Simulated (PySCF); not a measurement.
# Atomic calculation, with input and output: Zr

Zr, configuration 1s2 2s2 2p6 3s2 3p6 3d10 4s2 4p6 4d1 5s2 6s1, multiplicity 3. Computed at this level: unrestricted HF, aug-cc-pVTZ-DK, spin-free X2C-1e, Gaussian nucleus (PySCF).

## The input
```python
from pyscf import gto, scf, dft, mp, cc
import basis_set_exchange as bse
mol = gto.M(atom="Zr 0 0 0", charge=0, spin=2, symmetry="D2h",
            basis=gto.basis.parse(bse.get_basis("aug-cc-pVTZ-DK", elements=["Zr"], fmt="nwchem")),
            nucmod="G")
mf = scf.UHF(mol).sfx2c1e()
mf.irrep_nelec = {'Ag': (8, 7), 'B1g': (2, 1), 'B2g': (1, 1), 'B3g': (1, 1), 'B1u': (3, 3), 'B2u': (3, 3), 'B3u': (3, 3)}
mf.kernel()
```

The script is an equivalent of what the driver set up; the driver started from orbitals of its own, so the log can be shorter than this script's would be, and it computed the properties (radii, ⟨L²⟩, response) afterwards. It held the occupations shell by shell, which the script's counts by irreducible representation don't always enforce.

## Output (extracts)
```
damping factor = 0
level_shift factor = 0
DIIS = <class 'pyscf.scf.diis.CDIIS'>
diis_start_cycle = 1
diis_space = 10
diis_damp = 0
SCF conv_tol = 1e-09
SCF conv_tol_grad = None
number electrons alpha = 21  beta = 19
cycle= 1 E= -3595.90073730468  delta_E= -0.00487  |g|= 0.0231  |ddm|= 0.073
cycle= 2 E= -3595.90193149477  delta_E= -0.00119  |g|= 0.0144  |ddm|= 0.0549
cycle= 3 E= -3595.90352957989  delta_E= -0.0016  |g|= 0.0166  |ddm|= 0.0676
cycle= 4 E= -3595.90063070969  delta_E= 0.0029  |g|= 0.0146  |ddm|= 0.247
cycle= 5 E= -3595.93773487546  delta_E= -0.0371  |g|= 0.0889  |ddm|=  1.4
cycle= 6 E= -3595.90055544484  delta_E= 0.0372  |g|= 0.0168  |ddm|= 1.31
cycle= 7 E= -3595.90125460073  delta_E= -0.000699  |g|= 0.0194  |ddm|= 0.129
cycle= 8 E= -3595.90335936074  delta_E= -0.0021  |g|= 0.0272  |ddm|= 0.161
cycle= 9 E= -3595.89977513526  delta_E= 0.00358  |g|= 0.00953  |ddm|= 0.408
cycle= 10 E= -3595.90014443067  delta_E= -0.000369  |g|= 0.00937  |ddm|= 0.0701
cycle= 11 E= -3595.90075250402  delta_E= -0.000608  |g|= 0.00978  |ddm|= 0.074
cycle= 12 E= -3595.90156466228  delta_E= -0.000812  |g|= 0.0125  |ddm|= 0.134
cycle= 13 E= -3595.90037786021  delta_E= 0.00119  |g|= 0.0121  |ddm|= 0.122
cycle= 14 E= -3595.90081575817  delta_E= -0.000438  |g|= 0.0114  |ddm|= 0.0619
cycle= 15 E= -3595.90118461587  delta_E= -0.000369  |g|= 0.0103  |ddm|= 0.0869
cycle= 16 E= -3595.90331822384  delta_E= -0.00213  |g|= 0.0123  |ddm|= 0.366
cycle= 17 E= -3595.90278196601  delta_E= 0.000536  |g|= 0.0117  |ddm|= 0.186
cycle= 18 E= -3595.90344521529  delta_E= -0.000663  |g|= 0.00338  |ddm|= 0.197
cycle= 19 E= -3595.90356905511  delta_E= -0.000124  |g|= 0.00218  |ddm|= 0.128
cycle= 20 E= -3595.90361733682  delta_E= -4.83e-05  |g|= 0.00676  |ddm|= 0.0512
cycle= 21 E= -3595.90385486174  delta_E= -0.000238  |g|= 0.0108  |ddm|= 0.0714
cycle= 22 E= -3595.90357352025  delta_E= 0.000281  |g|= 0.00161  |ddm|= 0.125
cycle= 23 E= -3595.90358185708  delta_E= -8.34e-06  |g|= 0.00156  |ddm|= 0.0112
cycle= 24 E= -3595.90358337225  delta_E= -1.52e-06  |g|= 0.00162  |ddm|= 0.00207
cycle= 25 E= -3595.90358236186  delta_E= 1.01e-06  |g|= 0.00157  |ddm|= 0.0012
cycle= 26 E= -3595.90358106152  delta_E= 1.3e-06  |g|= 0.00157  |ddm|= 0.00254
cycle= 27 E= -3595.90358696194  delta_E= -5.9e-06  |g|= 0.0016  |ddm|= 0.0102
cycle= 28 E= -3595.90355781838  delta_E= 2.91e-05  |g|= 0.00113  |ddm|= 0.0324
cycle= 29 E= -3595.9035468697  delta_E= 1.09e-05  |g|= 0.000978  |ddm|= 0.0225
cycle= 30 E= -3595.90354435905  delta_E= 2.51e-06  |g|= 0.000464  |ddm|= 0.039
cycle= 31 E= -3595.9035432116  delta_E= 1.15e-06  |g|= 0.000184  |ddm|= 0.00751
cycle= 32 E= -3595.90354328926  delta_E= -7.77e-08  |g|= 0.000133  |ddm|= 0.00511
cycle= 33 E= -3595.9035433428  delta_E= -5.35e-08  |g|= 0.000121  |ddm|= 0.00226
cycle= 34 E= -3595.90354336209  delta_E= -1.93e-08  |g|= 0.000109  |ddm|= 0.00194
cycle= 35 E= -3595.90354342758  delta_E= -6.55e-08  |g|= 9.1e-05  |ddm|= 0.00145
cycle= 36 E= -3595.90354344234  delta_E= -1.48e-08  |g|= 6.6e-05  |ddm|= 0.00163
cycle= 37 E= -3595.90354344804  delta_E= -5.7e-09  |g|= 6.36e-05  |ddm|= 0.00105
cycle= 38 E= -3595.90354343698  delta_E= 1.11e-08  |g|= 4.48e-05  |ddm|= 0.00152
cycle= 39 E= -3595.90354343481  delta_E= 2.17e-09  |g|= 1.99e-05  |ddm|= 0.000822
cycle= 40 E= -3595.90354343822  delta_E= -3.42e-09  |g|= 1.39e-05  |ddm|= 0.00103
cycle= 41 E= -3595.9035434415  delta_E= -3.28e-09  |g|= 2.38e-05  |ddm|= 0.000632
cycle= 42 E= -3595.9035434381  delta_E= 3.4e-09  |g|= 8.45e-06  |ddm|= 0.000486
cycle= 43 E= -3595.90354343754  delta_E= 5.57e-10  |g|= 3.51e-06  |ddm|= 0.000221
converged SCF energy = -3595.90354343754  <S^2> = 2.0123446  2S+1 = 3.0082185
```

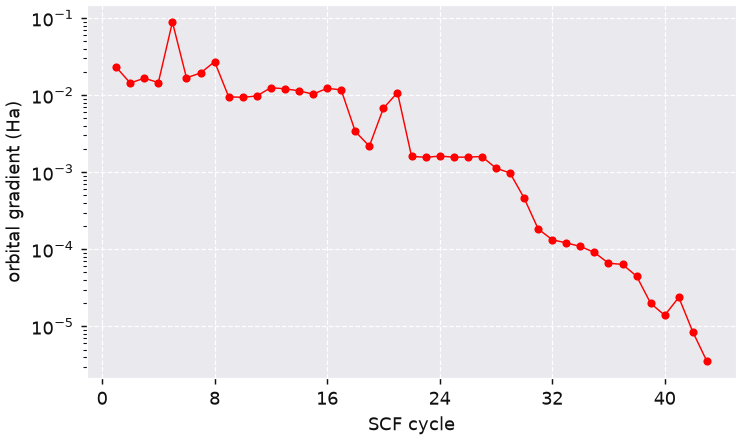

*Convergence: orbital gradient against the SCF cycle.*

The residual lingers near 0.012 from about step 6 to 17 before it falls again. It goes from 0.023 to 3.5×10⁻⁶ in 43 steps.

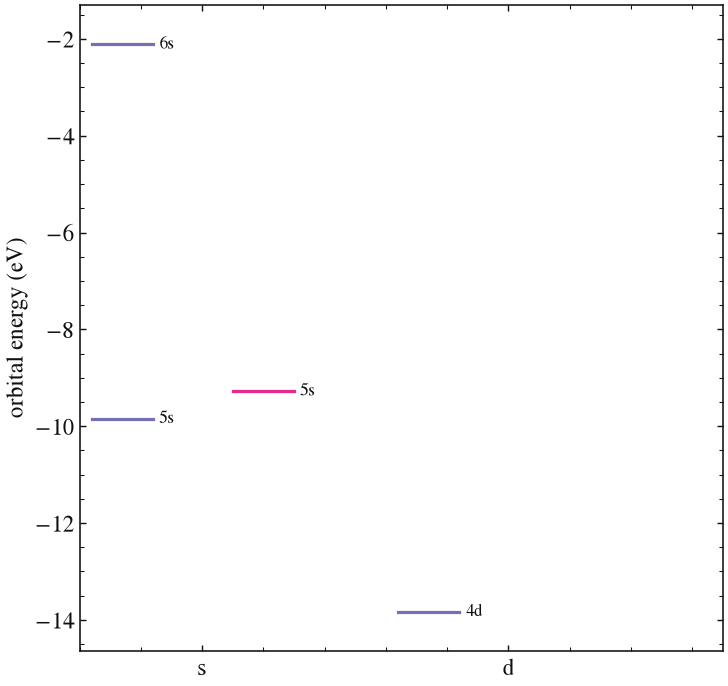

*Orbital energies of the mean field, from the top down to −13.8 eV, by angular momentum, α spin at the left of each column and β at the right; ×n counts the orbitals under one label. Empty levels that the record names by l alone aren't drawn.*

The highest filled orbital is 6s α at −2.11 eV, the lowest empty one d α at −2.91 eV.

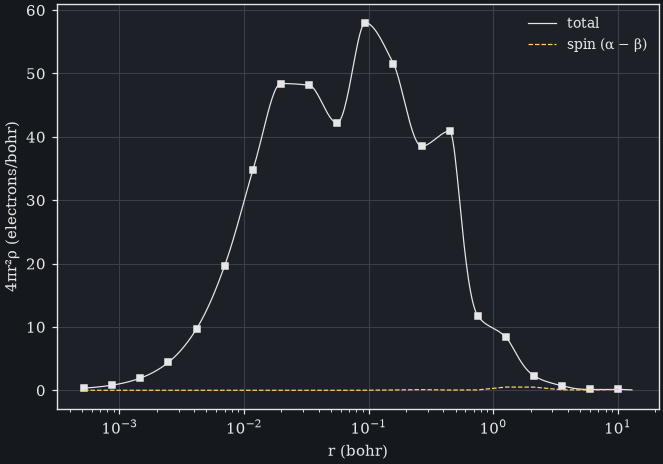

*Spherically averaged radial density 4πr²ρ of the mean field and its spin part; markers are the stored points, which are sparse, and the line is a monotone interpolation between them.*

The largest stored value is 58.0 electrons/bohr at r = 0.094 bohr. Root-mean-square radii of the shells: 3p 0.496, 4s 1.29, 4p 1.46, 4d 2.16, 5s 3.54, 6s 10.2 bohr.

## Results in brief

```
      quantity                      value
       outcome                  converged
  total energy         −3595.9035 hartree
          ⟨S²⟩                      2.012
          ⟨L²⟩                       7.62
SCF iterations                         43
      hardware  1 CPU thread, shared host
      CPU time     11 s (integrals apart)
```

## Remarks

The driver held the occupations shell by shell, and empty d levels lie below the filled 6s. The script shown fixes the counts by irreducible representation only, so by itself it can fall to another configuration. Radii and densities are those of the two-component orbitals, without the picture-change correction, so the innermost s shells come out slightly too small (about 1 % for 1s near Z = 40, more for heavier atoms). This is not the ground configuration of the species. ⟨L²⟩ departs from that of the intended term, so the determinant mixes terms. Caveats: populations left the configuration by 0.27 electrons.
